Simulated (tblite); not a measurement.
**Polarizability calculation of WN2H3ClO**

System: WN2H3ClO, SMILES [NH]=[W](=[NH])([OH])[Cl].
Method: GFN1-xTB, R-SCC (tblite 0.8.0).

The geometry comes from this level: PBE0-D4/def2-TZVP.

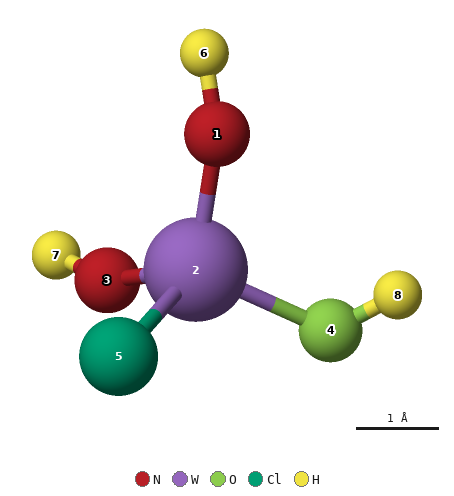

**Figure 1.** The structure as given in the input (ball-and-stick view, seen at a tilt; atoms are numbered from 1 in the order of the input). Sticks mark near contacts. Bond lengths as drawn: Cl–W 2.29 Å, H–N 1.01 Å, H–O 0.96 Å, N–W 1.74 Å and O–W 1.89 Å.

## Summary

| quantity | value |
| --- | --- |
| outcome | converged |
| total energy | −19.350169 hartree |
| basis functions | 36 |
| largest force | 3.413 eV/Å |
| HOMO | −11.07 eV |
| LUMO | −6.84 eV |
| dipole moment | 3.32 D |
| hardware | 1 thread of Intel Xeon @ 2.50GHz (Skylake/Cascade Lake), 189 GiB of memory available, shared host |
| peak memory | 0.067 GiB |

## Input file (xtb_job.py)
```python
import json
import numpy as np
from tblite.interface import Calculator
from tblite.library import ffi
from tblite.interface import symbols_to_numbers

symbols = list(map(str, np.loadtxt("geom.xyz", skiprows=2, usecols=0, dtype=str, ndmin=1)))
numbers = np.array(symbols_to_numbers(symbols))
positions = np.loadtxt("geom.xyz", skiprows=2, usecols=(1, 2, 3), ndmin=2) / 0.5291772

def dipole(field):
    calc = Calculator("GFN1-xTB", numbers, positions, charge=0, uhf=0)
    calc.set("verbosity", 0)
    calc.set("accuracy", 0.01)
    calc.add("electric-field", ffi.new("double[3]", list(field)))
    return calc.singlepoint()

F = 0.001  # field step, atomic units
res = dipole([0.0, 0.0, 0.0])
alpha = np.array([(dipole(F * v).get('dipole') - dipole(-F * v).get('dipole')) / (2 * F) for v in np.eye(3)])
print(f"E = {res.get('energy'):.8f} Eh")
print("polarizability tensor (bohr^3)")
for row in alpha:
    print("".join(f"{v:12.4f}" for v in row))
w = np.linalg.eigvalsh((alpha + alpha.T) / 2)
print("principal values", np.round(w, 3), " isotropic %.3f" % w.mean())
out = {k: np.asarray(res.get(k)).tolist() for k in ("energy", "gradient", "charges", "dipole", "orbital-energies", "orbital-occupations")}
out.update(symbols=symbols, positions=(positions * 0.529177210903).tolist(), alpha=alpha.tolist())
json.dump(out, open("results.json", "w"))
```

## File geom.xyz
```
8

N     -0.755400     1.273900     0.372500
W      0.235200     0.000400    -0.291200
N      1.198400    -0.762900     0.944100
O     -0.902100    -1.324700    -1.022000
Cl     1.647700     0.934700    -1.833000
H     -1.084300     1.876300     1.111200
H      1.578200    -0.923100     1.863300
H     -1.825500    -1.131700    -1.200600
```

Launch command:
```bash
python xtb_job.py
```

## Output
```
E = -19.35016942 Eh
polarizability tensor (bohr^3)
     60.0707     -2.7216     -4.3442
     -2.7217     53.7858     -4.3324
     -4.3443     -4.3328     62.1253
principal values [50.06  60.054 65.868]  isotropic 58.661
```

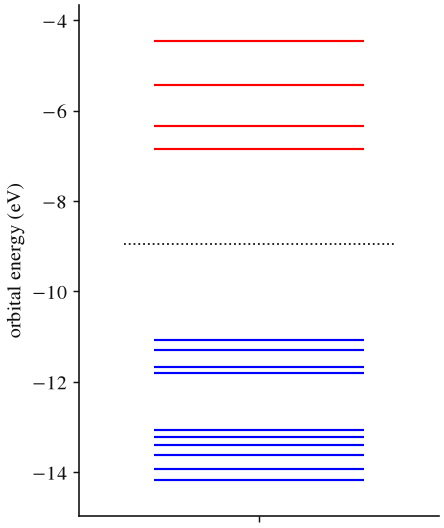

**Figure 2.** Orbital energies near the frontier; the dotted line parts filled from empty levels, and levels within 0.02 eV of each other stand side by side. Highest filled −11.07 eV, lowest empty −6.84 eV, 4.23 eV apart.

The tblite run behind this (8 atoms in its input) took 0.39 s (wall time) on one thread of Intel Xeon at 2.5 GHz (Skylake/Cascade Lake). The machine was shared with other jobs.
